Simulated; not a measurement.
Geometry relaxation of C$_{2}$H$_{5}$FNSi (charge −1) (part 1 of 2)

C$_{2}$H$_{5}$FNSi, charge −1, computed with B3LYP/def2-SVP, RKS.

The geometry comes from this level: PBE0-D4/def2-TZVP. Figures and captions count atoms from 1; the log counts them from 0 in places.

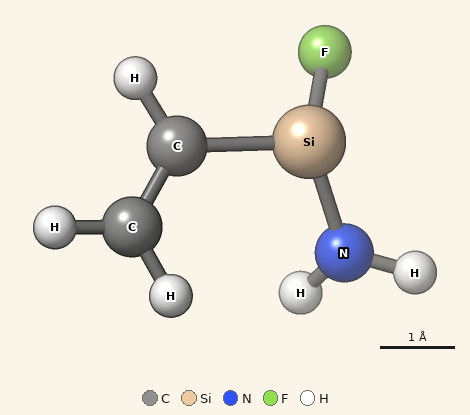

Figure 1. The starting structure (ball-and-stick view, seen at a tilt). Bond lengths as drawn: C–C 1.33 Å, C–H 1.09 Å, C–Si 1.85 Å, F–Si 1.61 Å, H–N 1.01 Å and N–Si 1.70 Å.

## The input
```yaml
crystal:
  periodic: [false, false, false]
  atoms:
    - symbol: C
      position_ang: [-0.738300, 1.181200, -0.941900]
    - symbol: C
      position_ang: [-0.674200, -0.150400, -0.917000]
    - symbol: Si
      position_ang: [0.666000, -1.076600, -0.046200]
    - symbol: "N"
      position_ang: [1.160300, -0.187000, 1.316700]
    - symbol: F
      position_ang: [0.086700, -2.544300, 0.286300]
    - symbol: H
      position_ang: [-1.512500, 1.711600, -1.489100]
    - symbol: H
      position_ang: [-0.013900, 1.795400, -0.414600]
    - symbol: H
      position_ang: [-1.408300, -0.721500, -1.482200]
    - symbol: H
      position_ang: [2.016600, -0.382500, 1.806100]
    - symbol: H
      position_ang: [0.500900, 0.322900, 1.884900]
basis:
  gaussian:
    orbitals: def2-SVP
total_charge: -1
hamiltonian:
  xc: {name: B3LYP}
relax: {}
```

Run on 1 thread of Arm Neoverse V1, 24 GiB of memory available, shared host.

Run as:
```bash
dft run job.yaml --threads 1 --pin off --max-ram 3480MiB --events-out events.jsonl --progress --plain --runs-dir runs
```

## Log
```
The last accepted step is kept in runs//last_step.txt (removed where the run ends without a failure and the disk answers)
Functional definition: B3LYP
  name "B3LYP"
  parameter a0 = 0.2
  parameter ax = 0.72
  parameter ac = 0.81
  exchange = (1 - a0 - ax)*slater_x + ax*b88_x + a0*exact_x
  correlation = (1 - ac)*vwn_rpa_c + ac*lyp_c
1072 factors; integrals over basis functions are off by at most 3.2e-4 eV
mean field evaluation 1: about -14223.4875 eV, gradient 6.2e1 eV
mean field evaluation 2: about -14204.1271 eV, gradient 1.0e2 eV
mean field evaluation 4: about -14233.3487 eV, gradient 1.2e1 eV
mean field evaluation 8: about -14233.6919 eV, gradient 2.0e-1 eV
mean field evaluation 16: about -14233.6920 eV, gradient 1.3e-5 eV
mean field -14233.69198885 eV, -523.0785326473 hartree, gradient 1.3e-5 eV, S^2 0.000000; 0 other end points of the search recorded, 0 dependent functions left out
the calculation of the forces begins
reference -14233.69222594 eV, -523.0785413600 hartree; 24, 24 occupied and 75, 75 virtual orbitals, 1072 factors
relax step   1: F+E_penalty+E_count = -14233.69198885 eV  Δ(F+E_penalty+E_count) = +0.000e0 eV  max|allowed force component| = 3.784e0 eV/Å  Δτ_max = 0.0000 Å  (28 SCF iters, accepted)
these checks for a lower state are left out or cut short: starts, cluster_reference, orbital_swaps, neighbouring_geometries, increment
1072 factors; integrals over basis functions are off by at most 3.4e-4 eV
mean field -14234.41000893 eV, -523.1049193985 hartree, gradient 9.1e-6 eV, S^2 0.000000; 0 other end points of the search recorded, 0 dependent functions left out
the calculation of the forces begins
reference -14234.41023791 eV, -523.1049278133 hartree; 24, 24 occupied and 75, 75 virtual orbitals, 1072 factors
relax step   2: F+E_penalty+E_count = -14234.41000893 eV  Δ(F+E_penalty+E_count) = -7.180e-1 eV  max|allowed force component| = 1.230e0 eV/Å  Δτ_max = 0.1909 Å  (35 SCF iters, accepted)
these checks for a lower state are left out or cut short: starts, cluster_reference, orbital_swaps, neighbouring_geometries, increment
1072 factors; integrals over basis functions are off by at most 3.7e-4 eV
mean field evaluation 32: about -14234.5320 eV, gradient 1.4e-5 eV
mean field -14234.53195082 eV, -523.1094006802 hartree, gradient 1.4e-5 eV, S^2 0.000000; 0 other end points of the search recorded, 0 dependent functions left out
the calculation of the forces begins
reference -14234.53218271 eV, -523.1094092023 hartree; 24, 24 occupied and 75, 75 virtual orbitals, 1072 factors
relax step   3: F+E_penalty+E_count = -14234.53195082 eV  Δ(F+E_penalty+E_count) = -1.219e-1 eV  max|allowed force component| = 5.649e-1 eV/Å  Δτ_max = 0.1588 Å  (32 SCF iters, accepted)
these checks for a lower state are left out or cut short: starts, cluster_reference, orbital_swaps, neighbouring_geometries, increment
1072 factors; integrals over basis functions are off by at most 3.4e-4 eV
mean field -14234.56114653 eV, -523.1104736030 hartree, gradient 9.7e-6 eV, S^2 0.000000; 0 other end points of the search recorded, 0 dependent functions left out
the calculation of the forces begins
reference -14234.56137787 eV, -523.1104821044 hartree; 24, 24 occupied and 75, 75 virtual orbitals, 1072 factors
relax step   4: F+E_penalty+E_count = -14234.56114653 eV  Δ(F+E_penalty+E_count) = -2.920e-2 eV  max|allowed force component| = 3.114e-1 eV/Å  Δτ_max = 0.1562 Å  (29 SCF iters, accepted)
these checks for a lower state are left out or cut short: starts, cluster_reference, orbital_swaps, neighbouring_geometries, increment
1072 factors; integrals over basis functions are off by at most 3.4e-4 eV
mean field -14234.57812363 eV, -523.1110974997 hartree, gradient 1.9e-5 eV, S^2 0.000000; 0 other end points of the search recorded, 0 dependent functions left out
the calculation of the forces begins
reference -14234.57835489 eV, -523.1111059985 hartree; 24, 24 occupied and 75, 75 virtual orbitals, 1072 factors
relax step   5: F+E_penalty+E_count = -14234.57812363 eV  Δ(F+E_penalty+E_count) = -1.698e-2 eV  max|allowed force component| = 2.919e-1 eV/Å  Δτ_max = 0.1186 Å  (29 SCF iters, accepted)
these checks for a lower state are left out or cut short: starts, cluster_reference, orbital_swaps, neighbouring_geometries, increment
1072 factors; integrals over basis functions are off by at most 3.4e-4 eV
mean field -14234.58526008 eV, -523.1113597594 hartree, gradient 9.2e-6 eV, S^2 0.000000; 0 other end points of the search recorded, 0 dependent functions left out
the calculation of the forces begins
reference -14234.58549164 eV, -523.1113682691 hartree; 24, 24 occupied and 75, 75 virtual orbitals, 1072 factors
relax step   6: F+E_penalty+E_count = -14234.58526008 eV  Δ(F+E_penalty+E_count) = -7.136e-3 eV  max|allowed force component| = 2.573e-1 eV/Å  Δτ_max = 0.0817 Å  (30 SCF iters, accepted)
these checks for a lower state are left out or cut short: starts, cluster_reference, orbital_swaps, neighbouring_geometries, increment
1072 factors; integrals over basis functions are off by at most 3.4e-4 eV
mean field -14234.59022018 eV, -523.1115420399 hartree, gradient 9.9e-6 eV, S^2 0.000000; 0 other end points of the search recorded, 0 dependent functions left out
the calculation of the forces begins
reference -14234.59045174 eV, -523.1115505496 hartree; 24, 24 occupied and 75, 75 virtual orbitals, 1072 factors
relax step   7: F+E_penalty+E_count = -14234.59022018 eV  Δ(F+E_penalty+E_count) = -4.960e-3 eV  max|allowed force component| = 1.255e-1 eV/Å  Δτ_max = 0.0236 Å  (30 SCF iters, accepted)
these checks for a lower state are left out or cut short: starts, cluster_reference, orbital_swaps, neighbouring_geometries, increment
1072 factors; integrals over basis functions are off by at most 3.4e-4 eV
mean field evaluation 64: about -14234.5916 eV, gradient 3.3e-5 eV
mean field -14234.59155994 eV, -523.1115912751 hartree, gradient 9.6e-6 eV, S^2 0.000000; 0 other end points of the search recorded, 0 dependent functions left out
the calculation of the forces begins
reference -14234.59179131 eV, -523.1115997779 hartree; 24, 24 occupied and 75, 75 virtual orbitals, 1072 factors
relax step   8: F+E_penalty+E_count = -14234.59155994 eV  Δ(F+E_penalty+E_count) = -1.340e-3 eV  max|allowed force component| = 6.020e-2 eV/Å  Δτ_max = 0.0178 Å  (29 SCF iters, accepted)
these checks for a lower state are left out or cut short: starts, cluster_reference, orbital_swaps, neighbouring_geometries, increment
1072 factors; integrals over basis functions are off by at most 3.3e-4 eV
mean field -14234.59159404 eV, -523.1115925283 hartree, gradient 9.7e-6 eV, S^2 0.000000; 0 other end points of the search recorded, 0 dependent functions left out
the calculation of the forces begins
reference -14234.59182537 eV, -523.1116010294 hartree; 24, 24 occupied and 75, 75 virtual orbitals, 1072 factors
relax step   9: F+E_penalty+E_count = -14234.59159404 eV  Δ(F+E_penalty+E_count) = -3.410e-5 eV  max|allowed force component| = 4.229e-2 eV/Å  Δτ_max = 0.0172 Å  (31 SCF iters, accepted)
these checks for a lower state are left out or cut short: starts, cluster_reference, orbital_swaps, neighbouring_geometries, increment
1072 factors; integrals over basis functions are off by at most 3.3e-4 eV
mean field -14234.59197331 eV, -523.1116064662 hartree, gradient 9.6e-6 eV, S^2 0.000000; 0 other end points of the search recorded, 0 dependent functions left out
the calculation of the forces begins
reference -14234.59220461 eV, -523.1116149661 hartree; 24, 24 occupied and 75, 75 virtual orbitals, 1072 factors
relax step  10: F+E_penalty+E_count = -14234.59197331 eV  Δ(F+E_penalty+E_count) = -3.793e-4 eV  max|allowed force component| = 1.486e-2 eV/Å  Δτ_max = 0.0182 Å  (31 SCF iters, accepted)
these checks for a lower state are left out or cut short: starts, cluster_reference, orbital_swaps, neighbouring_geometries, increment
1072 factors; integrals over basis functions are off by at most 3.3e-4 eV
mean field -14234.59200695 eV, -523.1116077024 hartree, gradient 8.9e-5 eV, S^2 0.000000; 0 other end points of the search recorded, 0 dependent functions left out
the calculation of the forces begins
reference -14234.59223824 eV, -523.1116162022 hartree; 24, 24 occupied and 75, 75 virtual orbitals, 1072 factors
relax step  11: F+E_penalty+E_count = -14234.59200695 eV  Δ(F+E_penalty+E_count) = -3.364e-5 eV  max|allowed force component| = 5.388e-3 eV/Å  Δτ_max = 0.0041 Å  (21 SCF iters, accepted)
1072 factors; integrals over basis functions are off by at most 3.3e-4 eV
mean field evaluation 96: about -14234.5920 eV, gradient 2.5e-2 eV
```

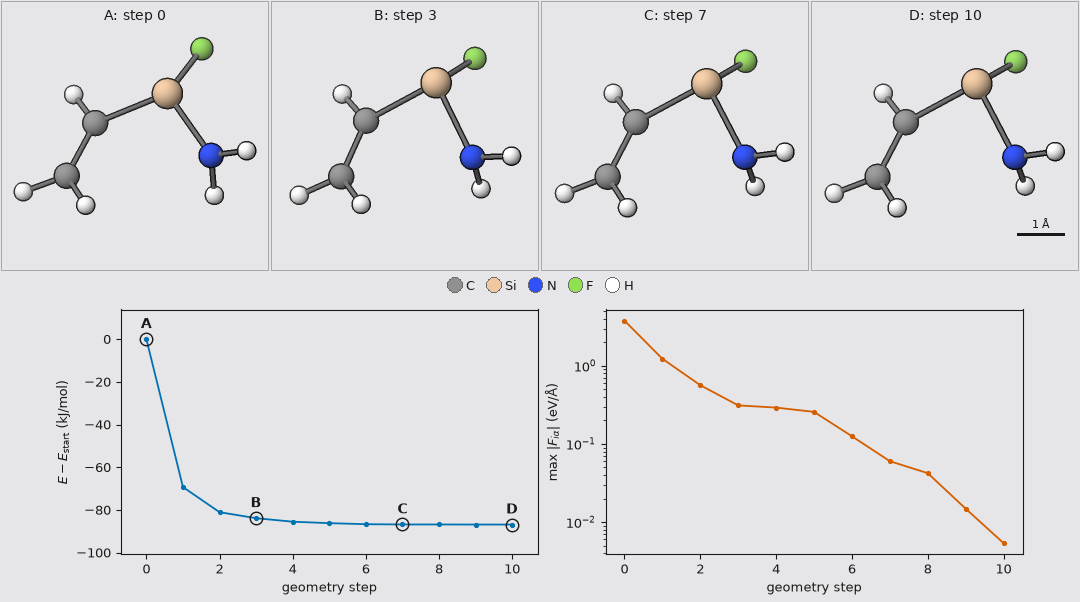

Figure 2. Frames of the relaxation (ball-and-stick view, seen at a tilt) above the curves, on which the letters mark them (the first geometry is step 0 here and step 1 in the log).

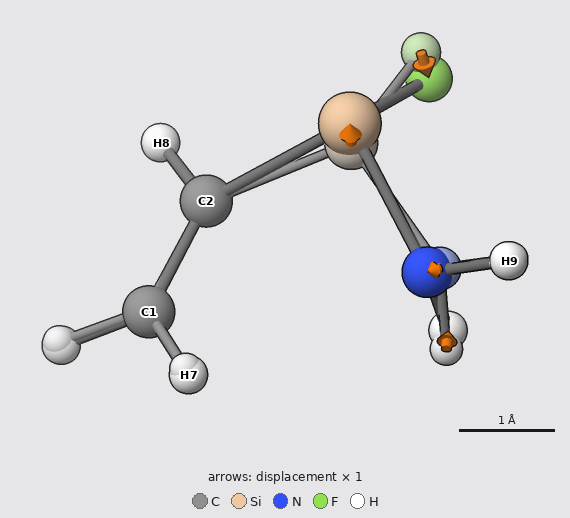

Figure 3. Start (faint) and end (solid) with the displacements as orange arrows, at true length (ball-and-stick view, seen at a tilt). The two geometries are laid on each other by the best rigid fit. Over 10 geometry steps the energy falls by 86.8 kJ/mol. Largest force component: 3.8 eV/Å at the start, 0.0054 eV/Å at the end. The atom that moves furthest after the best rigid fit is F5 (0.33 Å). By element the largest moves are F 0.33 Å, Si 0.28 Å, H 0.25 Å, N 0.17 Å, C 0.08 Å. Among the contacts that change: Si3–N4 1.701 → 1.819 Å, Si3–F5 1.613 → 1.723 Å, C2–Si3 1.847 → 1.949 Å, C2–H8 1.088 → 1.107 Å. Among the angles that change: C2–Si3–N4 109.0° → 95.7°, N4–Si3–F5 114.5° → 102.5°, C2–Si3–F5 107.0° → 95.6°. (Atoms are counted from 1 in the order of the input.)

Time and hardware: the run behind this (10 atoms in its input) took 61 s on one thread of Arm Neoverse V1. The machine was shared, and the program was a development build.
